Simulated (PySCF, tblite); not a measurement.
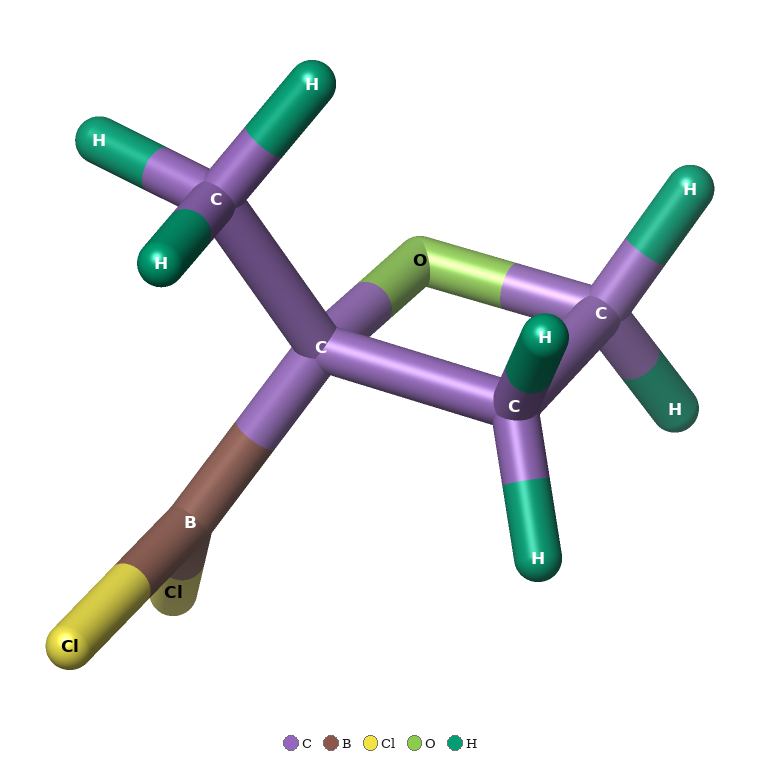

Stick drawing of a structure.

The computed structure is the end point of a GFN2-xTB optimisation. A GFN2-xTB frequency run at this geometry shows a minimum.

Count the atoms of each element.

C4H7BCl2O, 15 atoms: 4 carbon, 7 hydrogen, 1 boron, 2 chlorine and 1 oxygen.

Describe its rings.

Independent rings (smallest set): 1 of 4 members.

Give a SMILES string for it.

C[C@]1(B(Cl)Cl)CCO1

Name some functional groups or characteristic bonds that it holds.

Among them: ether.

How many bonds of each kind are drawn?

7 C–H, 3 C–C, 2 B–Cl, 2 C–O, 1 C–B.

More results for the same structure follow; atom numbers are the same in all pictures, views and colours differ.

### Geometry

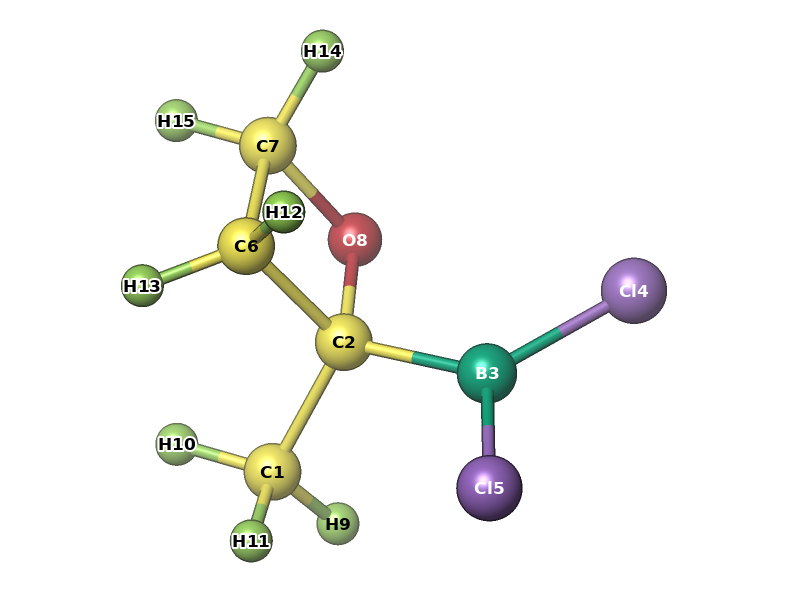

Distant atoms are faded towards the background colour. A GFN2-xTB frequency run at this geometry shows a minimum.

Find the stereocentres and stereogenic double bonds.

Centres: C2.

Assign CIP descriptors.

C2: R (priorities O8 > C6 > C1 > B3).

### Excitation

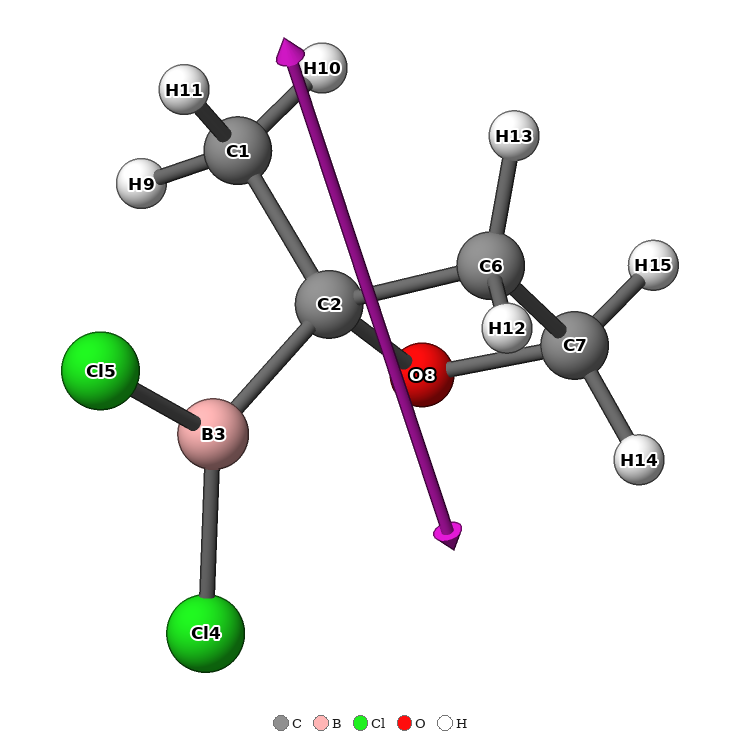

The double arrow shows the direction of the transition dipole to excited singlet state 6 (its length means nothing). A GFN2-xTB frequency run at this geometry shows a minimum. Properties computed with TDDFT ωB97X-D/def2-SVPD, vertical, gas phase, core orbitals frozen in the response (PySCF 2.14.0).

Give its energy, strength and character.

7.39 eV (168 nm), oscillator strength 0.12, mainly HOMO−4 → LUMO (weight 0.88); transition dipole 2.09 D.

### Ring current

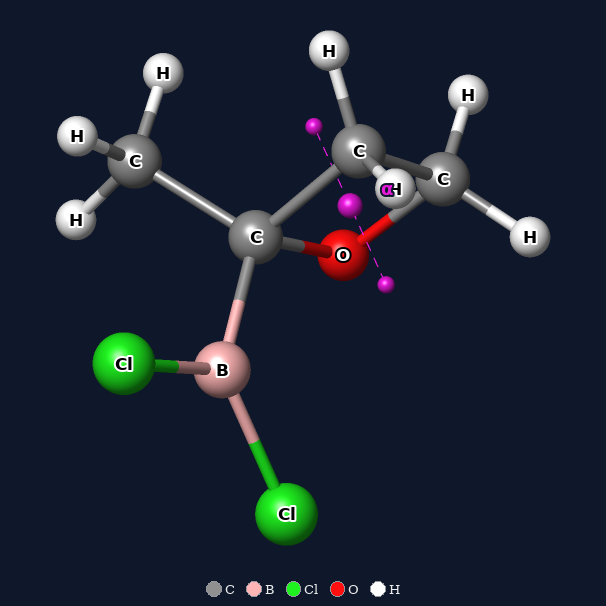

The small points mark where nucleus-independent chemical shifts (NICS) were computed: at the centre of each lettered ring and 1 Å above and below it. A GFN2-xTB frequency run at this geometry shows a minimum. Method: GIAO PBE0/pcSseg-1 NMR shielding, non-relativistic, gas phase (PySCF 2.14.0).

Give NICS(0), NICS(1) and the out-of-plane component NICS(1)zz for each ring (means of the two sides).

```tsv
ring	members	NICS(0)	NICS(1)	NICS(1)zz
α	C3O	−0.9	1.3	4.2
```

Values in ppm.

### NMR shielding

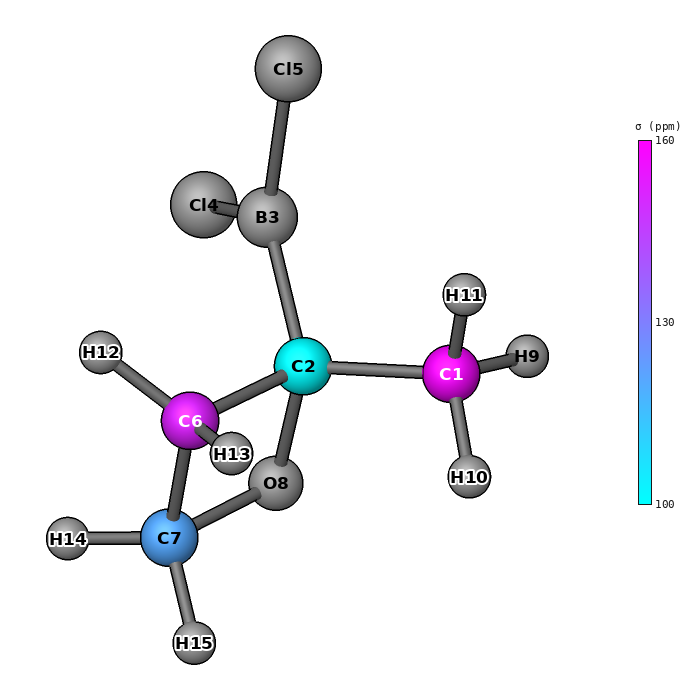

Atoms are coloured by their isotropic NMR shieldings (C only, the others grey). A GFN2-xTB frequency run at this geometry shows a minimum. Properties computed with GIAO PBE0/pcSseg-1 NMR shielding, non-relativistic, gas phase (PySCF 2.14.0).

List the isotropic NMR shieldings of the C atoms.

| atom | σ (ppm) |
| --- | --- |
| C1 | 158.0 |
| C2 | 100.8 |
| C6 | 151.8 |
| C7 | 120.2 |

The geometry is semi-empirical. Around B such bond lengths and angles can be off by a tenth of an ångström or more and by several degrees, and values that hang on the shape move with them.

Wall-clock times with 15 atoms in the input, where recorded: PBE0/pcSseg-1 NMR shielding, 48 s; TDDFT wB97X-D/def2-SVPD, 94 s. They ran on one thread (processor not recorded). This isn't a like-for-like benchmark.
